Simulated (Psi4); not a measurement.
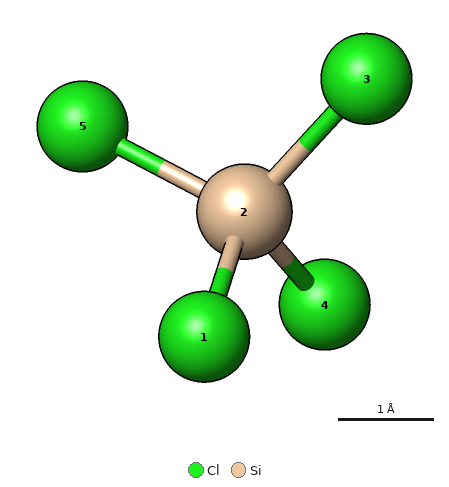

Figure 1. The structure (ball-and-stick view, seen at a tilt; atoms are numbered from 1 in the order of the input). Bond lengths as drawn: Cl–Si 2.02 Å.

**Run report: SiCl4, single-point calculation**

System: SiCl4, SMILES Cl[Si](Cl)(Cl)Cl.
Method: TPSSh/cc-pVDZ, RKS (Psi4 1.11).

The geometry comes from this level: PBE0-D4/def2-TZVP.

## Input (calc.py)
```python
import psi4

psi4.set_memory('1600 MB')
psi4.set_num_threads(1)
psi4.core.set_output_file('psi4.out', False)

geom = psi4.geometry("""
0 1
Cl    -0.962600    -0.087600     1.762300
Si     0.010000    -0.014700    -0.008300
Cl     1.655400    -1.185900     0.078100
Cl    -1.212100    -0.676900    -1.476100
Cl     0.559300     1.891400    -0.397500
units angstrom
symmetry c1
""")

options = {'basis': 'cc-pVDZ', 'scf_type': 'df', 'level_shift': 0.5}
psi4.set_options(options)

E, wfn = psi4.energy("tpssh", return_wfn=True)
print('E =', round(E, 9))
```

Run on 1 thread of Intel Xeon (Granite Rapids), 176 GiB of memory available, shared host.

Run as:
```bash
python calc.py
```

## The program's output
```
=> Loading Basis Set <=

    Name: CC-PVDZ
    Role: ORBITAL
    Keyword: BASIS

         ---------------------------------------------------------
                                   SCF
                              RKS Reference
                        1 Threads,   1525 MiB Core
         ---------------------------------------------------------

  ==> Geometry <==

    Molecular point group: c1
    Full point group: C1

    Geometry (in Angstrom), charge = 0, multiplicity = 1:

       Center              X                  Y                   Z               Mass
    ------------   -----------------  -----------------  -----------------  -----------------
         CL          -0.972600000000    -0.072858333791     1.770600000000    34.968852682000
         SI          -0.000000000000     0.000041666209     0.000000000000    27.976926534650
         CL           1.645400000000    -1.171158333791     0.086400000000    34.968852682000
         CL          -1.222100000000    -0.662158333791    -1.467800000000    34.968852682000
         CL           0.549300000000     1.906141666209    -0.389200000000    34.968852682000

  Running in c1 symmetry.

  Rotational constants: A =      0.04424  B =      0.04424  C =      0.04424 [cm^-1]
  Rotational constants: A =   1326.27507  B =   1326.24650  C =   1326.21067 [MHz]
  Nuclear repulsion =  527.177977359409056

  Charge       = 0
  Multiplicity = 1
  Electrons    = 82
  Nalpha       = 41
  Nbeta        = 41

  ==> Algorithm <==

  SCF Algorithm Type is DF.
  DIIS enabled.
  MOM disabled.
  Fractional occupation disabled.
  Guess Type is SAD.
  Energy threshold   = 1.00e-06
  Density threshold  = 1.00e-06
  Integral threshold = 1.00e-12

  ==> Primary Basis <==

  Basis Set: CC-PVDZ
    Blend: CC-PVDZ
    Number of shells: 40
    Number of basis functions: 90
    Number of Cartesian functions: 95
    Spherical Harmonics?: true
    Max angular momentum: 2

  ==> DFT Potential <==

   => LibXC <=

    Version 7.1.2

   => Composite Functional: TPSSH <=

    TPSSh Hyb-GGA Exchange-Correlation Functional

    Deriv               =              1
    GGA                 =           TRUE
    Meta                =           TRUE

    Exchange Hybrid     =           TRUE
    MP2 Hybrid          =          FALSE

   => Exchange Functionals <=

    0.9000   Tao, Perdew, Staroverov & Scuseria

   => Exact (HF) Exchange <=

    0.1000               HF

   => Correlation Functionals <=

    1.0000   Tao, Perdew, Staroverov & Scuseria

   => LibXC Density Thresholds  <==

    XC_HYB_MGGA_XC_TPSSH:  1.00E-15

   => Molecular Quadrature <=

    Radial Scheme          =       TREUTLER
    Pruning Scheme         =           NONE
    Nuclear Scheme         =       TREUTLER

    Blocking Scheme        =         OCTREE
    BS radius alpha        =              1
    Pruning alpha          =              1
    Radial Points          =             75
    Spherical Points       =            302
    Total Points           =         104122
    Total Blocks           =            860
    Max Points             =            256
    Max Functions          =             90
    Weights Tolerance      =       1.00E-15

   => Loading Basis Set <=

    Name: (CC-PVDZ AUX)
    Role: JKFIT
    Keyword: DF_BASIS_SCF

  ==> Integral Setup <==

  DFHelper Memory: AOs need 0.037 GiB; user supplied 0.527 GiB.
  SCF_SUBTYPE=INCORE selected. In-core MEM_DF algorithm will be used.
  Using in-core AOs.

  ==> MemDFJK: Density-Fitted J/K Matrices <==

    J tasked:                   Yes
    K tasked:                   Yes
    wK tasked:                   No
    Memory [MiB]:               539
    Algorithm:                 Core
    Schwarz Cutoff:           1E-12
    Mask sparsity (%):       0.0000
    Fitting Condition:        1E-10

   => Auxiliary Basis Set <=

  Basis Set: (CC-PVDZ AUX)
    Blend: CC-PVDZ-JKFIT
    Number of shells: 180
    Number of basis functions: 560
    Number of Cartesian functions: 650
    Spherical Harmonics?: true
    Max angular momentum: 3

  Cached 100.0% of DFT collocation blocks in 0.590 [GiB].

  Minimum eigenvalue in the overlap matrix is 1.1819151420E-02.
  Reciprocal condition number of the overlap matrix is 3.4515353420E-03.
    Using symmetric orthogonalization.

  ==> Pre-Iterations <==

  SCF Guess: Superposition of Atomic Densities via on-the-fly atomic UHF (no occupation information).

   -------------------------
    Irrep   Nso     Nmo
   -------------------------
     A         90      90
   -------------------------
    Total      90      90
   -------------------------

  ==> Iterations <==

                           Total Energy        Delta E     RMS |[F,P]|

   @DF-RKS iter SAD: -2130.80180820042415   -2.13080e+03   0.00000e+00
   @DF-RKS iter   1: -2130.52419152511493    2.77617e-01   3.43643e-03 DIIS/ADIIS
   @DF-RKS iter   2: -2130.54851540533855   -2.43239e-02   2.52363e-03 DIIS/ADIIS
   @DF-RKS iter   3: -2130.57519641721092   -2.66810e-02   1.35219e-04 DIIS/ADIIS
   @DF-RKS iter   4: -2130.57524742468331   -5.10075e-05   8.37135e-05 DIIS
   @DF-RKS iter   5: -2130.57528083462603   -3.34099e-05   5.10556e-06 DIIS
   @DF-RKS iter   6: -2130.57528094258032   -1.07954e-07   5.11302e-07 DIIS
  Energy and wave function converged.

  ==> Post-Iterations <==

   Electrons on quadrature grid:
      Ntotal   =   82.0000138948 ; deviation = 1.389e-05

    Orbital Energies [Eh]
    ---------------------

    Doubly Occupied:

       1A   -101.410939     2A   -101.410938     3A   -101.410936
       4A   -101.410932     5A    -66.159780     6A     -9.404624
       7A     -9.404575     8A     -9.404574     9A     -9.404570
      10A     -7.150903    11A     -7.150898    12A     -7.150897
      13A     -7.150895    14A     -7.143776    15A     -7.143775
      16A     -7.143767    17A     -7.143767    18A     -7.143766
      19A     -7.143764    20A     -7.143762    21A     -7.143756
      22A     -5.365792    23A     -3.714230    24A     -3.714229
      25A     -3.714223    26A     -0.877726    27A     -0.828609
      28A     -0.828605    29A     -0.828601    30A     -0.538460
      31A     -0.438046    32A     -0.438043    33A     -0.438041
      34A     -0.362688    35A     -0.362687    36A     -0.351529
      37A     -0.351525    38A     -0.351524    39A     -0.321790
      40A     -0.321788    41A     -0.321786

    Virtual:

      42A     -0.034081    43A      0.017479    44A      0.017482
      45A      0.017495    46A      0.194199    47A      0.238040
      48A      0.238054    49A      0.238061    50A      0.238479
      51A      0.238489    52A      0.331946    53A      0.331953
      54A      0.331955    55A      0.482670    56A      0.499112
      57A      0.499114    58A      0.542646    59A      0.542651
      60A      0.542655    61A      0.580701    62A      0.580706
      63A      0.580712    64A      0.645206    65A      0.645214
      66A      0.645218    67A      0.680239    68A      0.680247
      69A      0.680255    70A      0.690794    71A      0.690803
      72A      0.722954    73A      0.722956    74A      0.722971
      75A      0.748735    76A      0.748741    77A      0.748749
      78A      0.797288    79A      0.797302    80A      0.797313
      81A      0.865338    82A      0.991937    83A      0.991940
      84A      0.991989    85A      0.996283    86A      0.996304
      87A      1.281062    88A      1.281069    89A      1.281081
      90A      1.320539

    Final Occupation by Irrep:
              A
    DOCC [    41 ]
    NA   [    41 ]
    NB   [    41 ]

  @DF-RKS Final Energy: -2130.57528094258032

   => Energetics <=

    Nuclear Repulsion Energy =            527.1779773594090557
    One-Electron Energy =               -3993.8122045068048465
    Two-Electron Energy =                1457.1666482585580980
    DFT Exchange-Correlation Energy =    -121.1077020537427273
    Empirical Dispersion Energy =           0.0000000000000000
    VV10 Nonlocal Energy =                  0.0000000000000000
    Total Energy =                      -2130.5752809425803207

Computation Completed

Properties will be evaluated at   0.000000,   0.000000,   0.000000 [a0]

Properties computed using the SCF density matrix

 Multipole Moments:

 ------------------------------------------------------------------------------------
     Multipole            Electronic (a.u.)      Nuclear  (a.u.)        Total (a.u.)
 ------------------------------------------------------------------------------------

 L = 1.  Multiply by 2.5417464519 to convert [e a0] to [Debye]
 Dipole X            :         -0.0000806            0.0000000           -0.0000806
 Dipole Y            :          0.0000347            0.0000314            0.0000662
 Dipole Z            :          0.0000739            0.0000000            0.0000739
 Magnitude           :                                                    0.0001278

 ------------------------------------------------------------------------------------

	total time  =          5 seconds =       0.08 minutes
```

## Standard output
```
E = -2130.575280943
```

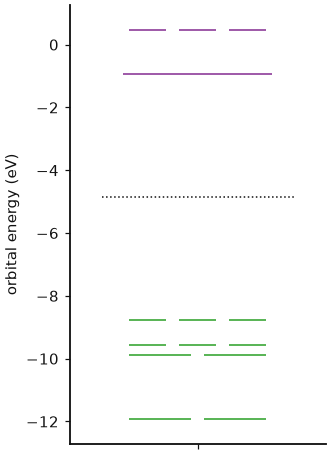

Figure 2. Orbital energies near the frontier; the dotted line parts filled from empty levels, and levels within 0.02 eV of each other stand side by side. Highest filled −8.76 eV, lowest empty −0.93 eV, 7.83 eV apart.

## Key numbers

| quantity | value |
| --- | --- |
| outcome | converged |
| total energy | −2130.575281 hartree |
| basis functions | 90 |
| HOMO | −8.76 eV |
| LUMO | −0.93 eV |
| dipole moment | 0.00 D |
| wall time | 6.3 s |
| peak memory | 0.86 GiB |
